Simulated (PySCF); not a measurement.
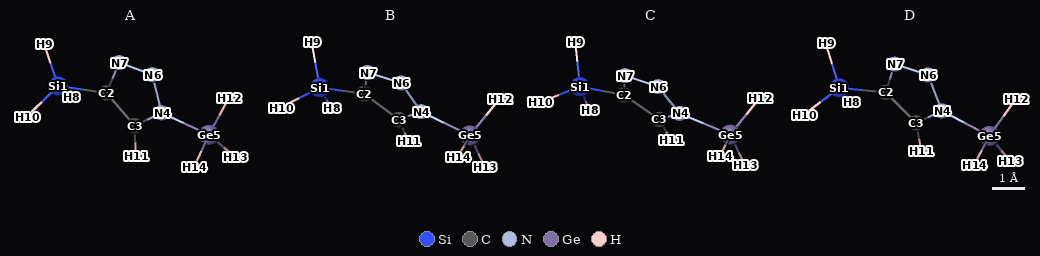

4 geometries from one relaxation of C₂H₇GeN₃Si, in shuffled order. A ball-and-stick model, seen at a tilt.

The start comes from GFN2-xTB. Its atoms were then displaced at random by about 0.01 Å.

Method: PBE0-D3(BJ)/def2-SVP geometry optimisation, gas phase (PySCF 2.14.0, density-fitted response routines). 

> Order the frames from highest to lowest energy.

A, D, B, C. They are steps 0, 7, 9, 15, at +0.279 eV, +0.039 eV, +0.018 eV relative to the last. The atom that moves furthest after the best rigid fit is H11 (0.84 Å). By element the largest moves are H 0.84 Å, N 0.77 Å, C 0.29 Å, Si 0.07 Å, Ge 0.05 Å. Among the contacts that change: Si1–H9 1.417 → 1.492 Å, Ge5–H12 1.462 → 1.530 Å, C3–N4 1.305 → 1.355 Å, Si1–C2 1.895 → 1.867 Å. Bond angles that change, for instance: Ge5–N4–N6 112.5° → 117.8°, C3–N4–Ge5 136.4° → 132.3°, N4–Ge5–H12 103.4° → 107.2°. Among other motions, torsion angles change about Si1–C2 by about 50°, N4–Ge5 by about 50°. The energy falls by 0.279 eV in 15 geometry steps. Cost: 4.4 min on 1 thread of Arm Neoverse V1, on a shared host.
